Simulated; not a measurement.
**FrBr2F: band-structure calculation**

FrBr2F (P4/mmm, 4 atoms in the cell), computed with DFT PBEsol, scalar-relativistic, plane waves, PAW, no spin polarisation.

The structure was built on a prototype by a generator; it need not be a known phase. Figures and captions count atoms from 1; the log counts them from 0 in places.

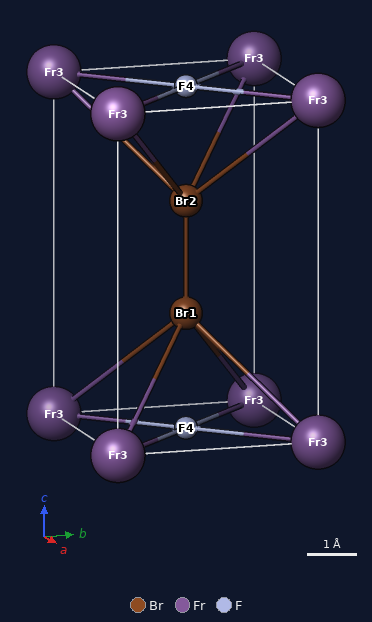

Fig. 1: The structure as given in the input (ball-and-stick view of the cell of the calculation, seen slightly off an axis; atoms are numbered from 1 in the order of the input).

### The input
```yaml
crystal:
  lattice:
    - [4.3420367327, 0.0, 0.0]
    - [0.0, 4.3420367327, 0.0]
    - [0.0, 0.0, 7.2192909521]
  atoms:
    - { symbol: Br, position: [0.5, 0.5, 0.3354242592] }
    - { symbol: Br, position: [0.5, 0.5, 0.6645757408] }
    - { symbol: Fr, position: [0.0, 0.0, 0.0] }
    - { symbol: F, position: [0.5, 0.5, 0.0] }
basis:
  ecutwfc: 600
  ecutrho_ratio: 5
kpoints:
  mp_grid: { grid: [6, 6, 4] }
  band_path:
    path:
      - [[0.0, 0.0, 0.0], [0.0, 0.5, 0.0], [0.5, 0.5, 0.0], [0.0, 0.0, 0.0], [0.0, 0.0, 0.5], [0.0, 0.5, 0.5], [0.5, 0.5, 0.5], [0.0, 0.0, 0.5]]
      - [[0.0, 0.5, 0.0], [0.0, 0.5, 0.5]]
      - [[0.5, 0.5, 0.0], [0.5, 0.5, 0.5]]
    npoints: 14
hamiltonian:
  xc: pbesol
scf:
  occupations: { method: gaussian, width: 0.05 }
  n_extra_bands: 13
output:
  forces: true
  stress: true
  eigenvalues: true
  populations: true
  dos: { projected: true, de: 0.02, nscf_kmesh: { grid: [9, 9, 6] } }
  bader: false
  write_density: true
  write_potential: true
  elf: true
  volumetric_format: npy
```

Run as:
```bash
dft run input.yaml --threads 4 --pin off --max-ram 4096MiB --backend cpu --events-out ev --progress --plain --runs-dir out
```

### Log
```
scf.n_extra_bands = 13 over 20 filled bands (N_el = 40.0): the run solves 33 bands
Engine: dft, x86_64-unknown-linux-gnu
Pseudopotentials: kind: paw
Pseudopotential: Br, paw, valence charge 7, recommended cutoff 420 eV (normal), Br.paw
Pseudopotential: Fr, paw, valence charge 19, recommended cutoff 480 eV (normal), Fr.paw
Pseudopotential: F, paw, valence charge 7, recommended cutoff 420 eV (normal), F.paw
Functional definition: PBEsol
  exchange = pbesol_x
  correlation = pbesol_c
Crystal: 4 atoms, lattice volume = 136.107 Å³
Basis set: ecut = 600 eV, 4557 PW (Γ), exchange–correlation on 80×80×144 points (8 copies of the dense FFT grid, shifted against one another)
Bands: 33, of which v1, the nominal top of the filled ones, is band 20 counted from 1 (19 counted from 0)
Symmetry: 16 space group operations
Space group: P4/mmm (ITA 123), of the structure as read, at distance tolerance 5.1e-5 Å
k-points: 30 of 144
Non-local potential: Br, projectors of the file, l = 0: 2, l = 1: 2, l = 2: 2
Non-local potential: Fr, projectors of the file, l = 0: 3, l = 1: 3, l = 2: 3, l = 3: 3
Non-local potential: F, projectors of the file, l = 0: 2, l = 1: 2, l = 2: 1
PAW form: soft (Blöchl's): semilocal exchange-correlation on the pseudo side does not see the compensation charge
PAW frozen core: Br, regenerated for the run's functional, and the local potential with it (the file was generated under x = pbe(κ = 0.804, μ = 0.2195149727645171), c = pbe(β = 0.06672455060314922))
PAW frozen core: Fr, regenerated for the run's functional, and the local potential with it (the file was generated under x = pbe(κ = 0.804, μ = 0.2195149727645171), c = pbe(β = 0.06672455060314922))
PAW frozen core: F, regenerated for the run's functional, and the local potential with it (the file was generated under x = pbe(κ = 0.804, μ = 0.2195149727645171), c = pbe(β = 0.06672455060314922))
PAW one-centre angular grid: Br, 110 points (default); XC on 64 Gauss nodes
PAW one-centre angular grid: Fr, 590 points (default); XC on 64 Gauss nodes
PAW one-centre angular grid: F, 110 points (default); XC on 64 Gauss nodes
Initial density: superposition of atomic densities (chi_scale 0.1, normalization cell, long waves kept (reshape's long-wave potential 0.02 eV rms))
Initial wavefunctions: pseudopotential atomic-orbital guess
Functional: x = pbesol(κ = 0.804, μ = 0.12345679012345678), c = pbesol(β = 0.046)
SCF iter   1: F=—  HF=-20830.348356 eV  |F-HF|=—  |Δ(HF+E_count)|=         —  Δρ=1.67e-1  dr2=4.22e1  ethr=3.10e-3  ⟨swp⟩=7.8  Hψ=5682  notcnv=0  defer=34
preconditioner: auto → LDOS  [metal: Δε(μ)=0.005 eV  Ē_g=11.560 eV  σ=0.050 eV  W_gap=0.05  n_scr=28 (ndim 8)  ℏωp=16.2 eV  f_vac=0.104  D(μ)=5.19/eV (n_scr^D=38)  β→1.0]
SCF iter   2: F=—  HF=-20822.578177 eV  |F-HF|=—  |Δ(HF+E_count)|=    7.77e0  Δρ=1.14e-1  dr2=6.35e0  ethr=3.10e-3  ⟨swp⟩=5.2  Hψ=2779  notcnv=0  defer=183
preconditioner: auto → Resta (q_TF=auto, 2.225 Å⁻¹)  ε∞=2.4  [insulator: Δε(μ)=1.536 eV  Ē_g=13.662 eV  σ=0.050 eV  W_gap=1.00  n_scr=28 (ndim 8)  ℏωp=16.2 eV  f_vac=0.154  D(μ)=0.00/eV (n_scr^D=0)  ε∞_Penn≈2.4  vacuum switching on, ρ_ref=1.4e-2 e/Å³  β→0.5]
SCF iter   3: F=—  HF=-20821.138594 eV  |F-HF|=—  |Δ(HF+E_count)|=    1.44e0  Δρ=5.05e-2  dr2=1.96e0  ethr=3.10e-3  ⟨swp⟩=3.8  Hψ=2179  notcnv=0  defer=237
SCF iter   4: F=—  HF=-20820.729147 eV  |F-HF|=—  |Δ(HF+E_count)|=   4.09e-1  Δρ=1.12e-2  dr2=7.54e-2  ethr=3.10e-3  ⟨swp⟩=2.6  Hψ=1865  notcnv=0  defer=227
SCF iter   5: F=—  HF=-20820.729711 eV  |F-HF|=—  |Δ(HF+E_count)|=   5.63e-4  Δρ=4.37e-3  dr2=2.05e-2  ethr=1.89e-4  ⟨swp⟩=2.8  Hψ=1823  notcnv=0  defer=220
SCF iter   6: F=—  HF=-20820.726398 eV  |F-HF|=—  |Δ(HF+E_count)|=   3.31e-3  Δρ=4.16e-4  dr2=2.09e-4  ethr=5.13e-5  ⟨swp⟩=2.0  Hψ=1419  notcnv=0  defer=220
SCF iter   7: F=—  HF=-20820.726475 eV  |F-HF|=—  |Δ(HF+E_count)|=   7.68e-5  Δρ=1.08e-4  dr2=1.29e-5  ethr=5.22e-7  ⟨swp⟩=2.0  Hψ=1212  notcnv=0  defer=220
SCF iter   8: F=—  HF=-20820.726504 eV  |F-HF|=—  |Δ(HF+E_count)|=   2.92e-5  Δρ=1.74e-5  dr2=5.27e-7  ethr=3.22e-8  ⟨swp⟩=2.8  Hψ=1610  notcnv=0  defer=220
SCF iter   9: F=—  HF=-20820.726504 eV  |F-HF|=—  |Δ(HF+E_count)|=   5.82e-8  Δρ=8.44e-6  dr2=1.18e-7  ethr=2.50e-10  ⟨swp⟩=20.4  Hψ=10052  notcnv=0
SCF iter  10: F=-20820.726504 eV  HF=-20820.726504 eV  |F-HF|=3.64e-10  |Δ(HF+E_count)|=   1.21e-8  Δρ=8.72e-7  dr2=1.24e-9  ethr=2.50e-10  ⟨swp⟩=9.2  Hψ=5108  notcnv=0
SCF 1 converged in 10 iterations: F = -20820.726504 eV  dr2 = 1.24e-9
  greatest PAW one-centre occupation: 0.994 electrons in one spin orbital (limit 2), on the Fr atom at site 2 (counted from 0), in its partial waves of l = 2
```

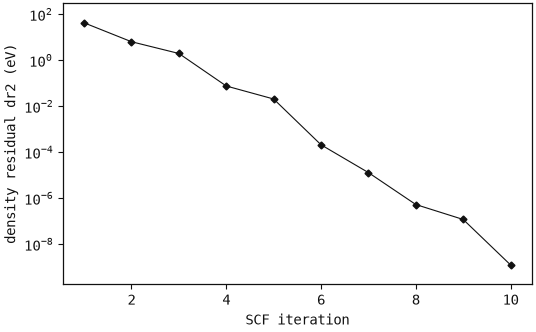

Fig. 2: Convergence of the self-consistent field: density residual dr2 against the SCF iteration. The residual falls at every step.

```
NSCF: frozen V_eff on 129 k-points
NSCF: frozen V_eff on 60 k-points
SCF converged after 10 iterations
Free energy (F): -20820.726504 eV
Harris-Foulkes:  -20820.726504 eV  (|F-HF|=3.64e-10)
Internal energy: -20820.726504 eV  (E = F + TS)
E sigma→0 (E₀):  -20820.726504 eV
Fermi energy:    3.671321 eV
--- Per-component energies (eV) ---
  E_band       = -595.964002
  E_kinetic    = 728.562153
  E_local      = -4527.228344  (includes V_loc(G=0)·N_el)
  E_nonlocal   = 579.716664
  E_hartree    = 1798.734545
  E_xc         = -1180.426079
  E_vxc        = -476.142360  (∫ρ·V_xc dr)
  E_paw        = -15638.237554  (= ΣΔE_a)
  E_vpaw       = -498.339106  (= ΣTr[D̂ρ^β])
  E_aug_tail   = 0.000248  (compensation charges beyond the density's cutoff)
  E_ewald      = -2582.274987
  E_core_change = 0.426850  (= ΣΔE_core)
  E_smearing   = -0.000000  (= −TS)
  E_closure    = 0.000000  (closes the sum)
  Σ components = -20820.726504   (vs F -20820.726504, Δ=0.00e0)
--- Forces (eV/Å), atoms counted from 1 ---
  atom   1  Br    -0.00000000     0.00000000     0.00635641
  atom   2  Br     0.00000000     0.00000000    -0.00635641
  atom   3  Fr    -0.00000000     0.00000000     0.00000000
  atom   4  F      0.00000000    -0.00000000    -0.00000000
  max |Σ_I F_I| component: 6.51e-29 eV/Å
--- Stress (GPa, compression-positive) ---
       -0.003974       0.000000       0.000000
        0.000000      -0.003974      -0.000000
        0.000000      -0.000000       0.011917
  P = ⅓ Tr σ = 0.0013 GPa (0.013 kbar)
--- Band table (eV; the first three rows and the last of 30) ---
  k-point 0: bands = ["-47.5686", "-47.5637", "-47.5637", "-47.5495", "-47.5451", "-18.7914", "-17.7310", "-12.3016", "-10.1092", "-2.5824", "-2.4115", "-2.4115", "-1.1625", "-0.1971", "0.6916", "0.6916", "1.2901", "1.2901", "2.4764", "2.4764", "6.2098", "7.0600", "8.2419", "9.2180", "11.0765", "11.7049", "11.7644", "12.2884", "12.2884", "12.9089", "13.1559", "13.7861", "13.7861"]
  k-point 1: bands = ["-47.5686", "-47.5637", "-47.5637", "-47.5495", "-47.5451", "-18.7911", "-17.7301", "-12.3463", "-10.0120", "-2.8376", "-2.4059", "-2.4059", "-1.6782", "0.7327", "0.7327", "0.9439", "1.1389", "1.1389", "2.6153", "2.6153", "5.4496", "7.4225", "8.3046", "9.1738", "10.3594", "10.7554", "11.8427", "11.8427", "12.9658", "13.1051", "13.9548", "14.3811", "14.3811"]
  k-point 2: bands = ["-47.5686", "-47.5637", "-47.5637", "-47.5495", "-47.5451", "-18.7908", "-17.7292", "-12.3883", "-9.9153", "-3.1150", "-2.4003", "-2.4003", "-1.8416", "0.8227", "0.8227", "0.9570", "0.9570", "1.9833", "2.7365", "2.7365", "4.5438", "8.1854", "8.3772", "8.4014", "10.1470", "10.3712", "11.5351", "11.5351", "13.0317", "14.2091", "14.4432", "14.7868", "14.8784"]
  k-point 29: bands = ["-47.5684", "-47.5638", "-47.5638", "-47.5489", "-47.5453", "-18.5943", "-17.8668", "-12.2945", "-9.8256", "-3.2359", "-3.2359", "-2.4043", "-2.3890", "0.1450", "0.1450", "1.2143", "1.2143", "2.0229", "2.2393", "2.2393", "4.7949", "9.4746", "9.4746", "9.6415", "9.6742", "11.3984", "13.3664", "13.3664", "13.6720", "13.6720", "15.0851", "15.4147", "15.5946"]
--- Löwdin populations: 4 sites ---
  site symbol       q [e]
     0     Br      7.0008
     1     Br      7.0008
     2     Fr     18.1973
     3      F      7.6469
  spilling = 0.003856 (of n_electrons = 40.000000)
```

### File populations.tsv
```
# site	symbol	l	j	q
# orbitals = lowdin
# n_electrons = 40.000000
# spilling = 0.003856
0	Br	0_4S	-	1.935546
0	Br	1_4P	-	5.065255
1	Br	0_4S	-	1.935546
1	Br	1_4P	-	5.065255
2	Fr	0_6S	-	1.971855
2	Fr	0_7S	-	0.261095
2	Fr	1_6P	-	5.964328
2	Fr	2_5D	-	9.999980
3	F	0_2S	-	1.962735
3	F	1_2P	-	5.684159
```

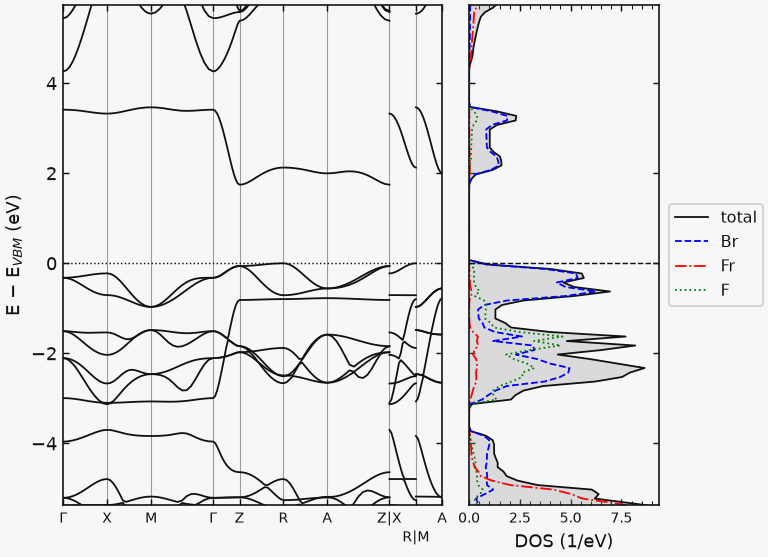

Fig. 3: Band structure along Γ–X–M–Γ–Z–R–A–Z|X–R|M–A and density of states (projected on Löwdin-orthogonalised atomic shells), with energies from the valence-band top. There is a gap of 1.75 eV on this path, indirect, from R to Z.

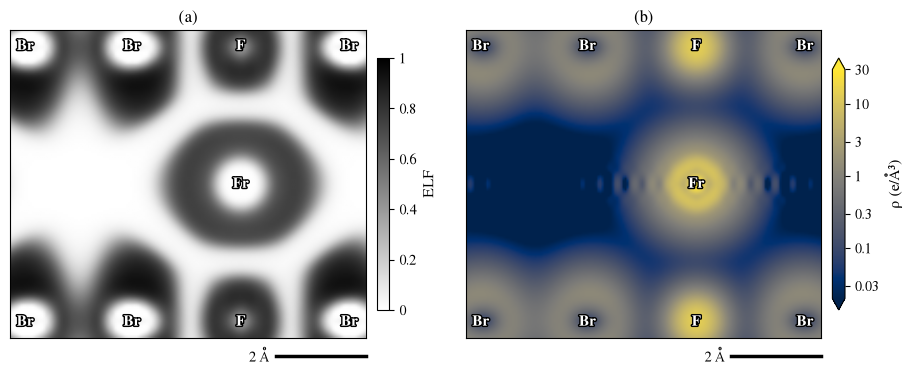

Fig. 4: (a) ELF; (b) valence electron density on the (11̄0) plane of the conventional cell. The plane passes through Br, Fr and F nuclei. Br–Br (2.38 Å): ρ is about 0.65 e/Å³ halfway; the ELF peaks at about 0.75 between the atoms, which marks localised, shared-pair bonding. Fr–F (3.07 Å): the density is about 0.14 e/Å³ at the midpoint, with its minimum of 0.11 e/Å³ about 1.7 Å from Fr; the ELF is about 0.15 at the midpoint and 0.05 at its lowest between the atoms, which marks a largely ionic contact. The density dies away to nearly zero in the voids. The strong features right at Fr lie inside the PAW spheres (semicore, d or f shells) and say nothing about bonding. The plotted fields are those of the smooth pseudo-waves, so they aren't physical inside the PAW spheres.

### Key numbers

| quantity | value |
| --- | --- |
| outcome | converged |
| space group (tolerance 0.01 Å) | P4/mmm (123) |
| electrons treated | 40 |
| free energy | −20820.7265 eV |
| Fermi energy | 3.671 eV |
| gap on the k-point mesh | 1.75 eV |
| gap on the band path | 1.75 eV |
| pressure | 0.00 GPa |
| largest force (length of the vector) | 0.006 eV/Å |
| hardware | 4 threads of Intel Xeon (Emerald Rapids), 16 GiB of memory available, shared host |
| wall time | 7.3 s (CPU time 28 s) |
| peak memory | 1.1 GiB |

### Notes

Spin–orbit coupling is left out, which matters for Fr.
